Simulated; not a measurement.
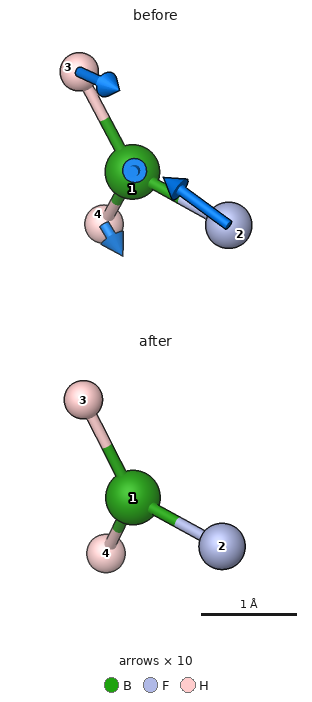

The structure of BH₂F before (top) and after (bottom) a relaxation, at one scale. The blue arrows give the displacements, 10 times their true length.

A ball-and-stick model, seen from a free direction.

The run prepares the start of a later molecular dynamics calculation, from a guessed geometry.

The calculation used UKS PBE0-D4/def2-SVP. Set-up: collinear spin; force threshold 0.02 eV/Å; at most 40 steps.

> Describe what moved and what it gained.

The energy falls by 15.9 kJ/mol in 3 accepted moves (5 points after the start). The largest force component goes from 2.5 to 0.011 eV/Å. The line search rejected the trial steps at points 1, 4 of the run, counted from 0. F2 moves most after the best rigid fit: 0.091 Å. By element the largest moves are F 0.091 Å, H 0.074 Å, B 0.037 Å. Near-neighbour distances that change, for instance: B1–F2 1.386 → 1.316 Å, B1–H4 1.233 → 1.209 Å, B1–H3 1.222 → 1.209 Å. Bond angles that change, for instance: H3–B1–H4 117.6° → 124.3°, F2–B1–H3 124.3° → 117.8°.

Timing: the PBE0-D4/def2-SVP relaxation behind this (4 atoms in its input) needed 3 s of wall time on one thread of Intel Xeon 6975P-C (Granite Rapids), with a peak memory of 0.12 GiB. The host was shared, so the time is rough. The program was a development build.
